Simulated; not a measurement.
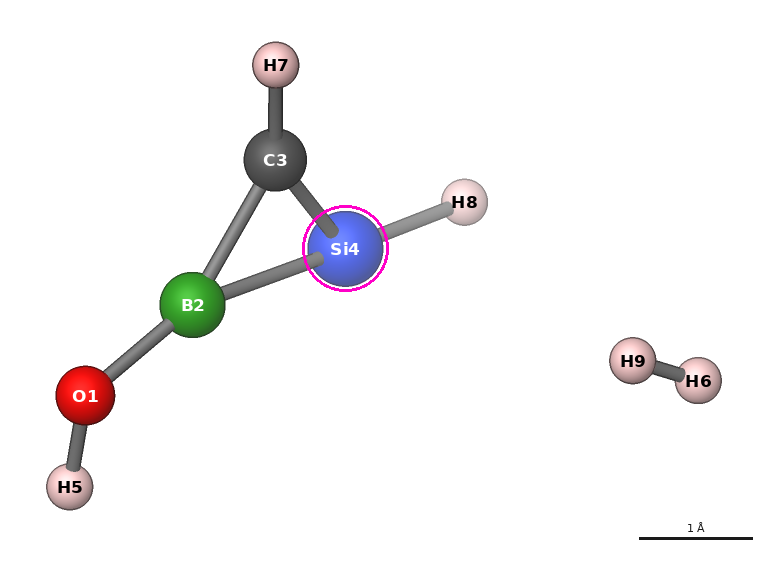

Orthographic view. Atoms fade into the background with distance from the viewer. Computed geometry: PBE0-D4/def2-TZVP optimisation. No frequency run is at hand to confirm it as a minimum.

**Which atoms are bonded to the circled atom?**

The circled atom is Si4; it is bonded to B2, C3, H8.

**What is the shortest path along bonds from the circled atom to H5?**

Si4–B2–O1–H5, 3 bonds; through space the two are 3.47 Å apart.

**Of C3 and Si4, which is nearer the viewer?**

C3; the bond to Si4 points away from the viewer, so it looks shorter than its 1.73 Å.

**Which atom is farthest from the viewer?**

H8, 2.1 Å behind the mean position.

The PBE0-D4/def2-TZVP run behind this (9 atoms in its input) needed 2.3 min of wall time on 2 threads of AMD EPYC 7571. The host was shared, so the time is rough. The program was a development build.
